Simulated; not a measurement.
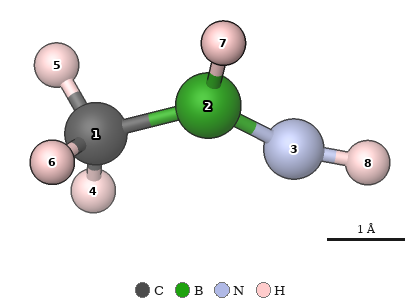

**Figure 1.** The starting structure (ball-and-stick view, seen at a tilt; atoms are numbered from 1 in the order of the input).

CH₅BN: molecular dynamics (part 1 of 2)

CH₅BN, multiplicity 2, SMILES CB[NH], computed with UHF/def2-SVP.

One setting was made poor on purpose. It belongs to a series of runs on one base structure; here: dynamics from the start. Figures and captions count atoms from 1; the log counts them from 0 in places.

Input
```yaml
crystal:
  periodic: [false, false, false]
  atoms:
    - { symbol: C, position_ang: [-0.597654, 0.775439, -0.344054] }
    - { symbol: B, position_ang: [0.547828, -0.170508, 0.214076] }
    - { symbol: "N", position_ang: [0.382215, -1.516573, 0.410019] }
    - { symbol: H, position_ang: [-1.529076, 0.251298, -0.562938] }
    - { symbol: H, position_ang: [-0.257132, 1.272073, -1.257366] }
    - { symbol: H, position_ang: [-0.808913, 1.568291, 0.379583] }
    - { symbol: H, position_ang: [1.640452, 0.267542, 0.497271] }
    - { symbol: H, position_ang: [0.622279, -2.447563, 0.66341] }
magnetization:
  spin_polarized: true
  initial_magnetization: 1
basis:
  gaussian: { orbitals: def2-SVP }
hamiltonian:
  xc: hf
md:
  timestep: 4.0
  n_steps: 40
  ensemble: nvt_nose_hoover
  temperature: 300.0
  initial_velocities: maxwell_boltzmann
  seed: 614733
  nose_hoover: { tau: 100.0, chain_length: 1 }
```

Launched with:
```bash
dft run input.yaml --threads 1 --pin off --max-ram 2048MiB --backend cpu --events-out ev --progress --plain --runs-dir out
```

Output
```
Engine: dft, aarch64-unknown-linux-gnu
Functional definition: HF
  exchange = exact_x
  correlation = 0
760 factors; integrals over basis functions are off by at most 3.7e-4 eV
mean field evaluation 1: about -3256.5995 eV, gradient 2.2e1 eV
mean field evaluation 2: about -3256.6009 eV, gradient 2.2e1 eV
mean field evaluation 4: about -3259.8241 eV, gradient 3.3e0 eV
mean field evaluation 8: about -3260.0650 eV, gradient 1.0e-1 eV
mean field evaluation 16: about -3259.5507 eV, gradient 1.5e0 eV
mean field evaluation 32: about -3257.3692 eV, gradient 1.5e1 eV
mean field -3260.06514657 eV, -119.8051843848 hartree, gradient 1.6e-5 eV, S^2 0.769836; 0 other end points of the search recorded, 0 dependent functions left out
the calculation of the forces begins
reference -3260.06514657 eV, -119.8051843848 hartree; 12, 11 occupied and 55, 56 virtual orbitals, 760 factors
md step     0: t =     0.00 fs  T =   300.0 K  F+E_penalty+E_count = -3260.06514657 eV  E_kin = 0.232668 eV  conserved = -3259.83247857 eV  (83 SCF iters)
these checks for a lower state are left out or cut short: starts, cluster_reference, orbital_swaps, neighbouring_geometries, increment
760 factors; integrals over basis functions are off by at most 6.5e-4 eV
mean field -3259.69547733 eV, -119.7915992908 hartree, gradient 2.2e-5 eV, S^2 0.775909; 0 other end points of the search recorded, 0 dependent functions left out
[... from here on the field's lines of each further geometry are left out, up to the last ...]
md step     1: t =     4.00 fs  T =   215.5 K  F+E_penalty+E_count = -3259.69547733 eV  E_kin = 0.167102 eV  conserved = -3259.52839412 eV  (40 SCF iters)
md step     2: t =     8.00 fs  T = 30229.9 K  F+E_penalty+E_count = -3255.91306639 eV  E_kin = 23.445093 eV  conserved = -3231.49036647 eV  (39 SCF iters)
md step     3: t =    12.00 fs  T = 94354.0 K  F+E_penalty+E_count = -3246.16158475 eV  E_kin = 73.177197 eV  conserved = -3142.09714599 eV  (51 SCF iters)
md step     4: t =    16.00 fs  T = 39067.1 K  F+E_penalty+E_count = -3247.25616571 eV  E_kin = 30.298879 eV  conserved = -3121.10119146 eV  (66 SCF iters)
md step     5: t =    20.00 fs  T = 10654.2 K  F+E_penalty+E_count = -3245.97993874 eV  E_kin = 8.262970 eV  conserved = -3112.32590176 eV  (87 SCF iters)
md step     6: t =    24.00 fs  T =  4326.6 K  F+E_penalty+E_count = -3241.03047285 eV  E_kin = 3.355561 eV  conserved = -3101.90655832 eV  (71 SCF iters)
md step     7: t =    28.00 fs  T =   472.4 K  F+E_penalty+E_count = -3240.93022198 eV  E_kin = 0.366356 eV  conserved = -3102.11827213 eV  (51 SCF iters)
md step     8: t =    32.00 fs  T =   232.9 K  F+E_penalty+E_count = -3241.21142566 eV  E_kin = 0.180634 eV  conserved = -3102.06194012 eV  (87 SCF iters)
md step     9: t =    36.00 fs  T =   714.9 K  F+E_penalty+E_count = -3242.31640425 eV  E_kin = 0.554423 eV  conserved = -3101.77141592 eV  (103 SCF iters)
md step    10: t =    40.00 fs  T =   104.4 K  F+E_penalty+E_count = -3243.58018659 eV  E_kin = 0.081006 eV  conserved = -3103.03072766 eV  (87 SCF iters)
md step    11: t =    44.00 fs  T =    67.3 K  F+E_penalty+E_count = -3243.00756231 eV  E_kin = 0.052232 eV  conserved = -3102.35080871 eV  (76 SCF iters)
md step    12: t =    48.00 fs  T =   236.4 K  F+E_penalty+E_count = -3244.21287068 eV  E_kin = 0.183330 eV  conserved = -3103.09207209 eV  (83 SCF iters)
md step    13: t =    52.00 fs  T =   268.3 K  F+E_penalty+E_count = -3243.75622685 eV  E_kin = 0.208120 eV  conserved = -3102.15567051 eV  (83 SCF iters)
md step    14: t =    56.00 fs  T =   197.7 K  F+E_penalty+E_count = -3242.03438448 eV  E_kin = 0.153291 eV  conserved = -3100.10820442 eV  (98 SCF iters)
md step    15: t =    60.00 fs  T =   657.9 K  F+E_penalty+E_count = -3243.49755154 eV  E_kin = 0.510236 eV  conserved = -3100.28199865 eV  (89 SCF iters)
md step    16: t =    64.00 fs  T =  1774.3 K  F+E_penalty+E_count = -3241.97941438 eV  E_kin = 1.376042 eV  conserved = -3095.30311314 eV  (50 SCF iters)
md step    17: t =    68.00 fs  T =  6007.9 K  F+E_penalty+E_count = -3240.27138018 eV  E_kin = 4.659503 eV  conserved = -3081.47875455 eV  (92 SCF iters)
md step    18: t =    72.00 fs  T =  1511.8 K  F+E_penalty+E_count = -3241.80135119 eV  E_kin = 1.172486 eV  conserved = -3081.44288945 eV  (84 SCF iters)
md step    19: t =    76.00 fs  T =   386.9 K  F+E_penalty+E_count = -3244.19375680 eV  E_kin = 0.300033 eV  conserved = -3083.41861991 eV  (81 SCF iters)
md step    20: t =    80.00 fs  T =    78.0 K  F+E_penalty+E_count = -3244.24760706 eV  E_kin = 0.060518 eV  conserved = -3083.41104607 eV  (79 SCF iters)
md step    21: t =    84.00 fs  T =    83.2 K  F+E_penalty+E_count = -3243.86152241 eV  E_kin = 0.064511 eV  conserved = -3082.86141204 eV  (1912 SCF iters)
md step    22: t =    88.00 fs  T =  3032.0 K  F+E_penalty+E_count = -3242.23380790 eV  E_kin = 2.351503 eV  conserved = -3074.65429008 eV  (161 SCF iters)
md step    23: t =    92.00 fs  T =  7566.5 K  F+E_penalty+E_count = -3238.54490632 eV  E_kin = 5.868312 eV  conserved = -3054.81007192 eV  (187 SCF iters)
md step    24: t =    96.00 fs  T =  1461.1 K  F+E_penalty+E_count = -3240.79353237 eV  E_kin = 1.133183 eV  conserved = -3055.67006937 eV  (269 SCF iters)
md step    25: t =   100.00 fs  T =   106.3 K  F+E_penalty+E_count = -3240.61094427 eV  E_kin = 0.082409 eV  conserved = -3055.61948651 eV  (106 SCF iters)
md step    26: t =   104.00 fs  T =    48.5 K  F+E_penalty+E_count = -3240.71736258 eV  E_kin = 0.037647 eV  conserved = -3055.64086666 eV  (104 SCF iters)
md step    27: t =   108.00 fs  T =    30.6 K  F+E_penalty+E_count = -3240.79957607 eV  E_kin = 0.023766 eV  conserved = -3055.66470212 eV  (106 SCF iters)
md step    28: t =   112.00 fs  T =     1.7 K  F+E_penalty+E_count = -3240.79346228 eV  E_kin = 0.001294 eV  conserved = -3055.66269194 eV  (110 SCF iters)
md step    29: t =   116.00 fs  T =     2.0 K  F+E_penalty+E_count = -3240.79937100 eV  E_kin = 0.001533 eV  conserved = -3055.66446993 eV  (116 SCF iters)
md step    30: t =   120.00 fs  T =     1.2 K  F+E_penalty+E_count = -3240.80245493 eV  E_kin = 0.000955 eV  conserved = -3055.66522942 eV  (114 SCF iters)
md step    31: t =   124.00 fs  T =     0.3 K  F+E_penalty+E_count = -3240.80279098 eV  E_kin = 0.000258 eV  conserved = -3055.66512208 eV  (85 SCF iters)
md step    32: t =   128.00 fs  T =     0.4 K  F+E_penalty+E_count = -3240.80379286 eV  E_kin = 0.000334 eV  conserved = -3055.66522042 eV  (111 SCF iters)
md step    33: t =   132.00 fs  T =     0.4 K  F+E_penalty+E_count = -3240.80453644 eV  E_kin = 0.000284 eV  conserved = -3055.66523594 eV  (112 SCF iters)
md step    34: t =   136.00 fs  T =     0.3 K  F+E_penalty+E_count = -3240.80522854 eV  E_kin = 0.000268 eV  conserved = -3055.66523230 eV  (74 SCF iters)
md step    35: t =   140.00 fs  T =     0.4 K  F+E_penalty+E_count = -3240.80595282 eV  E_kin = 0.000275 eV  conserved = -3055.66523580 eV  (81 SCF iters)
md step    36: t =   144.00 fs  T =     0.4 K  F+E_penalty+E_count = -3240.80667289 eV  E_kin = 0.000277 eV  conserved = -3055.66523463 eV  (73 SCF iters)
md step    37: t =   148.00 fs  T =     0.4 K  F+E_penalty+E_count = -3240.80740390 eV  E_kin = 0.000281 eV  conserved = -3055.66523328 eV  (71 SCF iters)
md step    38: t =   152.00 fs  T =     0.4 K  F+E_penalty+E_count = -3240.80814746 eV  E_kin = 0.000286 eV  conserved = -3055.66523193 eV  (71 SCF iters)
md step    39: t =   156.00 fs  T =     0.4 K  F+E_penalty+E_count = -3240.80890359 eV  E_kin = 0.000292 eV  conserved = -3055.66523026 eV  (71 SCF iters)
the calculation of the forces begins
reference -3240.80967411 eV, -119.0975588240 hartree; 12, 11 occupied and 55, 56 virtual orbitals, 748 factors
748 factors; integrals over basis functions are off by at most 7.8e-4 eV
mean field evaluation 1504: about -3224.3063 eV, gradient 1.0e1 eV
mean field evaluation 1536: about -3240.2649 eV, gradient 4.4e-1 eV
mean field evaluation 1568: about -3240.6029 eV, gradient 1.0e0 eV
mean field evaluation 1600: about -3240.8076 eV, gradient 8.6e-2 eV
mean field evaluation 1632: about -3240.6507 eV, gradient 7.4e-1 eV
mean field evaluation 1664: about -3240.7179 eV, gradient 6.2e-2 eV
mean field evaluation 1696: about -3240.8100 eV, gradient 5.7e-3 eV
mean field evaluation 1728: about -3240.6823 eV, gradient 5.0e-2 eV
mean field evaluation 1760: about -3239.9485 eV, gradient 9.9e-1 eV
mean field evaluation 1792: about -3232.6302 eV, gradient 8.7e0 eV
mean field evaluation 1824: about -3235.1794 eV, gradient 7.0e0 eV
mean field evaluation 1856: about -3236.7871 eV, gradient 5.5e0 eV
mean field evaluation 1888: about -3230.2944 eV, gradient 1.3e1 eV
mean field evaluation 1920: about -3237.8705 eV, gradient 1.1e0 eV
mean field evaluation 1952: about -3236.5916 eV, gradient 2.3e0 eV
mean field evaluation 1984: about -3237.1835 eV, gradient 1.4e1 eV
mean field evaluation 2016: about -3240.6359 eV, gradient 8.8e-1 eV
mean field evaluation 2048: about -3240.6555 eV, gradient 7.5e-1 eV
mean field evaluation 2080: about -3240.7243 eV, gradient 2.4e-1 eV
mean field evaluation 2112: about -3240.6819 eV, gradient 1.6e-1 eV
mean field evaluation 2144: about -3240.0314 eV, gradient 2.9e-1 eV
mean field evaluation 2176: about -3240.7751 eV, gradient 4.1e-3 eV
mean field evaluation 2208: about -3240.1263 eV, gradient 4.5e-2 eV
mean field evaluation 2240: about -3235.3033 eV, gradient 8.9e0 eV
mean field evaluation 2272: about -3230.3663 eV, gradient 1.6e1 eV
mean field -3240.81680434 eV, -119.0978208551 hartree, gradient 7.2e-6 eV, S^2 5.651884; 11 other end points of the search recorded, 0 dependent functions left out
the calculation of the forces begins
reference -3240.81680434 eV, -119.0978208551 hartree; 12, 11 occupied and 55, 56 virtual orbitals, 748 factors
the trajectory goes on in another electronic state from step 40 on, where its energy jumps by -7.163 meV, which the conserved energy leaves out
md step    40: t =   160.00 fs  T =     0.4 K  F+E_penalty+E_count = -3240.81680434 eV  E_kin = 0.000285 eV  conserved = -3055.66523478 eV  (1498 SCF iters)
```

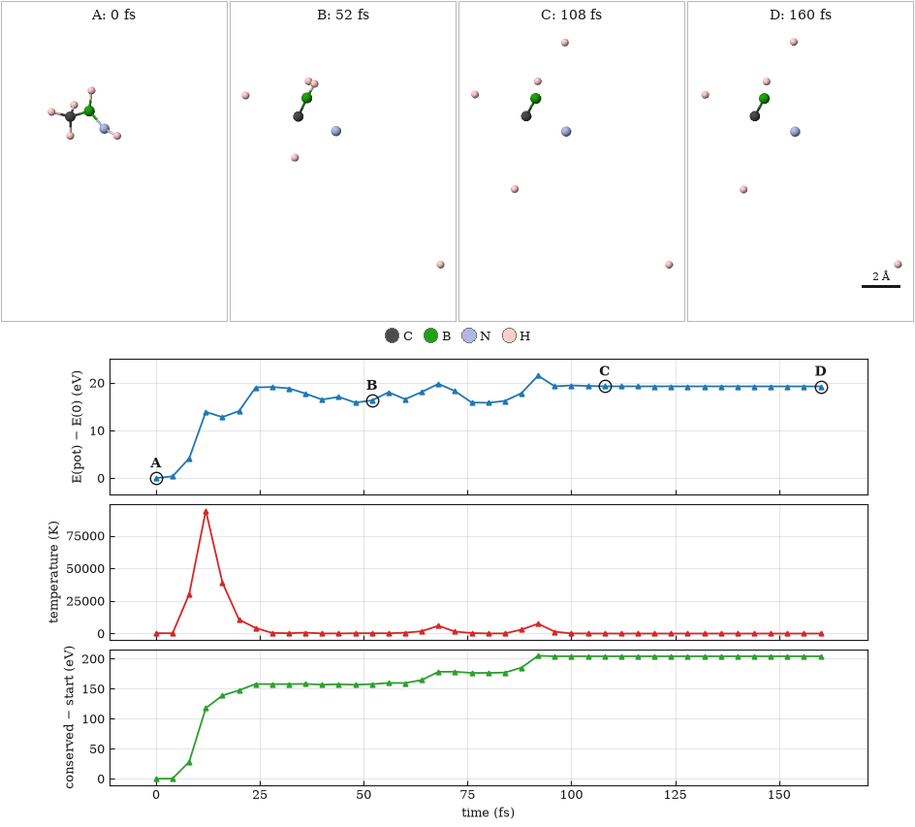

**Figure 2.** Frames of the molecular dynamics (ball-and-stick, seen at a tilt) above the curves, on which the letters mark them. The trajectory kept here has 41 frames over 160 fs. The temperature starts at 300 K, ranges from 0 to 94354 K and averages 591 K over the second half. The potential energy ends 19.248 eV above its first value. The conserved quantity stays within 210 eV. After an unweighted best fit of the last frame on the first, the root-mean-square displacement is 4.28 Å, and H8 has moved furthest (10.16 Å).

```
Total energy: -3240.81680434 eV, -119.0978208551 hartree
Atom 0 at    -0.713815     0.907171    -0.413686 Å, force    -0.034624     0.092284    -0.009627 eV/Å
Atom 1 at     0.584596     0.827373     0.185775 Å, force    -0.012923     0.056371    -0.002448 eV/Å
Atom 2 at     0.471837    -1.838661     0.291279 Å, force     0.032771    -0.103281     0.021348 eV/Å
Atom 3 at    -4.574888    -0.650412    -1.584699 Å, force     0.000470     0.000242     0.000119 eV/Å
Atom 4 at     0.342776     2.614956    -2.896098 Å, force     0.000386    -0.010045     0.017408 eV/Å
Atom 5 at    -1.121194     3.141032     1.607228 Å, force     0.018880    -0.035376    -0.025580 eV/Å
Atom 6 at     4.400950     1.017571     1.147794 Å, force    -0.004959    -0.000194    -0.001218 eV/Å
Atom 7 at     0.364416   -13.006981     4.228934 Å, force     0.000000     0.000000    -0.000000 eV/Å
Dipole moment:     0.475639    -0.045884     0.218352 e Å
```

Trajectory as extended XYZ (Å, eV, eV/Å), 41 frames, from step=0 to step=40
```
8
Properties=species:S:1:pos:R:3:forces:R:3 step=0 time_fs=0.0 energy=-3260.06515 temperature=300.0
C    -0.5977    0.7754   -0.3441    0.0005  -0.0004   0.0002
B     0.5478   -0.1705    0.2141   -0.0030  -0.0010   0.0000
N     0.3822   -1.5166    0.4100    0.0011   0.0014  -0.0002
H    -1.5291    0.2513   -0.5629   -0.0004   0.0007   0.0000
H    -0.2571    1.2721   -1.2574    0.0001  -0.0006   0.0005
H    -0.8089    1.5683    0.3796    0.0010  -0.0007  -0.0006
H     1.6405    0.2675    0.4973    0.0008   0.0008   0.0003
H     0.6223   -2.4476    0.6634    0.0000  -0.0002  -0.0002
8
Properties=species:S:1:pos:R:3:forces:R:3 step=1 time_fs=4.0 energy=-3259.69548 temperature=215.5
C    -0.5886    0.7892   -0.3439   -0.6658  -0.1561  -0.5538
B     0.5017   -0.1735    0.2067    3.1611   0.0870   0.8190
N     0.4082   -1.5238    0.4138   -0.0322  -1.9466   0.4856
H    -1.5337    0.3029   -0.5577   -0.1523  -0.3816  -0.2473
H    -0.2386    1.2634   -1.2670   -0.0076   0.1407   0.2030
H    -0.8521    1.5409    0.3787    0.2643   0.7102   0.3783
H     1.7679    0.2909    0.4912   -2.3361  -0.7450  -0.4870
H     0.5496   -2.5175    0.7002   -0.2314   2.2914  -0.5978
8
Properties=species:S:1:pos:R:3:forces:R:3 step=2 time_fs=8.0 energy=-3255.91307 temperature=30229.9
C    -0.5881    0.8010   -0.3509   -2.3909   0.4356   1.5852
B     0.5007   -0.1753    0.2110   -1.2519  -2.3729  -0.1106
N     0.4339   -1.5526    0.4229   -1.0022  37.5682 -12.1148
H    -1.5617    0.2960   -0.5902    0.8785   0.4456   0.1121
H    -0.2213    1.2763   -1.2455    0.1732   0.4158  -0.3573
H    -0.8549    1.6223    0.4359    0.7341  -1.3951  -1.4949
H     1.5376    0.2002    0.4104    2.4282   1.1719   0.5558
H     0.4414   -2.2365    0.6454    0.4311 -36.2690  11.8245
8
Properties=species:S:1:pos:R:3:forces:R:3 step=3 time_fs=12.0 energy=-3246.16158 temperature=94354.0
C    -0.6172    0.8172   -0.3377    6.1663  -3.4703  -7.5402
B     0.4825   -0.2094    0.2134    2.4445  56.7432  -5.9425
N     0.4470   -1.1810    0.3029   -1.8917 -58.0522   5.7930
H    -1.4582    0.3552   -0.6038   -3.7188  -2.0899  -1.0367
H    -0.1797    1.3494   -1.2783   -0.7561  -1.1219   1.5735
H    -0.7493    1.4919    0.2685   -1.8415   7.6940   7.0827
H     1.6826    0.2891    0.4178   -0.4028   0.2970   0.0703
H     0.4051   -7.3170    2.3358    0.0000   0.0000   0.0000
8
Properties=species:S:1:pos:R:3:forces:R:3 step=4 time_fs=16.0 energy=-3247.25617 temperature=39067.1
C    -0.5708    0.7910   -0.4089  -17.7165  -6.0663   3.4414
B     0.4996    0.4343    0.1453   11.1372  -4.4595   5.1697
N     0.4383   -1.4677    0.2782   -0.1087  -0.9341   0.2450
H    -1.8595    0.1304   -0.7430    4.9085   2.7395   1.6240
H    -0.2482    1.2552   -1.1015    3.7688   7.5837 -10.4200
H    -0.9132    2.3762    1.0519   -0.2476   0.2708   0.0629
H     1.7252    0.3836    0.4314   -1.7416   0.8660  -0.1231
H     0.3817  -10.5841    3.4228    0.0000   0.0000   0.0000
8
Properties=species:S:1:pos:R:3:forces:R:3 step=5 time_fs=20.0 energy=-3245.97994 temperature=10654.2
C    -0.7151    0.7226   -0.4089   13.4072   5.8049   3.8454
B     0.6226    0.6785    0.1681  -11.8363   1.3120  -4.1862
N     0.4335   -1.6046    0.2690    0.1826  -1.2425   0.2266
H    -1.4951    0.3333   -0.6253  -10.6293  -4.9867  -2.9411
H     0.1397    2.0555   -2.1796   -0.1546  -0.1439   0.2721
H    -1.0146    2.8052    1.4124   -0.1520   0.2086   0.0998
H     1.5509    0.5224    0.4238    9.1824  -0.9524   2.6834
H     0.3712  -12.0582    3.9132    0.0000   0.0000   0.0000
8
Properties=species:S:1:pos:R:3:forces:R:3 step=6 time_fs=24.0 energy=-3241.03047 temperature=4326.6
C    -0.6521    0.7476   -0.3744   -5.7287   0.2184  -2.3489
B     0.5535    0.7889    0.1354    6.7091  -0.4176   2.5548
N     0.4330   -1.6686    0.2671    0.2289  -0.8790   0.1800
H    -2.4880   -0.1197   -0.8933    0.8892   0.4324   0.2450
H     0.2776    2.3587   -2.5796   -0.0243   0.0494  -0.0379
H    -1.0713    2.9984    1.5666   -0.0460   0.0828   0.0192
H     2.4646    0.4758    0.7081   -2.0282   0.5137  -0.6122
H     0.3670  -12.6450    4.1085    0.0000   0.0000   0.0000
8
Properties=species:S:1:pos:R:3:forces:R:3 step=7 time_fs=28.0 energy=-3240.93022 temperature=472.4
C    -0.6788    0.7591   -0.3820   -1.5990   0.5159  -0.6701
B     0.5932    0.8270    0.1481    2.5342  -0.3795   0.9161
N     0.4345   -1.6998    0.2678    0.2284  -0.7134   0.1515
H    -2.7741   -0.2475   -0.9700    0.2995   0.1445   0.0819
H     0.3279    2.4800   -2.7369   -0.0155   0.0405  -0.0457
H    -1.0978    3.0811    1.6277   -0.0281   0.0483   0.0024
H     2.5997    0.5123    0.7521   -1.4194   0.3436  -0.4360
H     0.3654  -12.8697    4.1833    0.0000   0.0000   0.0000
8
Properties=species:S:1:pos:R:3:forces:R:3 step=8 time_fs=32.0 energy=-3241.21143 temperature=232.9
C    -0.7032    0.7680   -0.3908    1.0069   0.6420   0.3651
B     0.6333    0.8377    0.1619    0.8057  -0.6596   0.1517
N     0.4368   -1.7171    0.2692    0.1975  -0.6569   0.1385
H    -2.8510   -0.2806   -0.9905    0.2346   0.1135   0.0655
H     0.3453    2.5303   -2.8013   -0.0130   0.0294  -0.0314
H    -1.1109    3.1176    1.6511   -0.0326   0.0522   0.0075
H     2.5010    0.5624    0.7228   -2.1991   0.4795  -0.6969
H     0.3648  -12.9550    4.2116    0.0000   0.0000   0.0000
8
Properties=species:S:1:pos:R:3:forces:R:3 step=9 time_fs=36.0 energy=-3242.31640 temperature=714.9
C    -0.7035    0.7771   -0.3910    2.2313   0.6162   0.7285
B     0.6564    0.8353    0.1687    1.8211  -0.8862   0.5071
N     0.4392   -1.7286    0.2708    0.1491  -0.7074   0.1364
H    -2.8554   -0.2812   -0.9913    0.2333   0.1145   0.0684
H     0.3505    2.5525   -2.8291   -0.0093   0.0166  -0.0093
H    -1.1193    3.1369    1.6608   -0.0525   0.0783   0.0285
H     2.2314    0.6321    0.6380   -4.3731   0.7680  -1.4596
H     0.3646  -12.9873    4.2224    0.0000   0.0000   0.0000
8
Properties=species:S:1:pos:R:3:forces:R:3 step=10 time_fs=40.0 energy=-3243.58019 temperature=104.4
C    -0.6838    0.7860   -0.3845    2.6255   0.6122   0.9892
B     0.6831    0.8256    0.1762   -9.0816   0.1092  -2.7688
N     0.4413   -1.7384    0.2724    0.1691  -0.6869   0.1315
H    -2.8324   -0.2694   -0.9844    0.2405   0.1172   0.0699
H     0.3515    2.5626   -2.8406   -0.0093   0.0252  -0.0233
H    -1.1280    3.1525    1.6674   -0.0360   0.0575   0.0129
H     1.6677    0.7395    0.4519    6.0918  -0.2343   1.5885
H     0.3645  -12.9995    4.2265    0.0000   0.0000   0.0000
8
Properties=species:S:1:pos:R:3:forces:R:3 step=11 time_fs=44.0 energy=-3243.00756 temperature=67.3
C    -0.6531    0.7948   -0.3734   -1.3361   0.4205  -0.5140
B     0.6038    0.8231    0.1518    5.5392  -0.2661   1.5579
N     0.4433   -1.7473    0.2740    0.1454  -0.7226   0.1179
H    -2.7983   -0.2525   -0.9744    0.2526   0.1247   0.0704
H     0.3509    2.5691   -2.8474   -0.0061   0.0331  -0.0372
H    -1.1351    3.1645    1.6713   -0.0184   0.0369   0.0017
H     2.0974    0.7554    0.5491   -4.5766   0.3734  -1.1966
H     0.3644  -13.0042    4.2280    0.0000   0.0000   0.0000
```

The run behind this (8 atoms in its input) took 1.9 min (wall time) on one thread of Arm Neoverse N1, with a peak memory of 0.12 GiB. The host was shared, so the time is rough. The program was a development build.
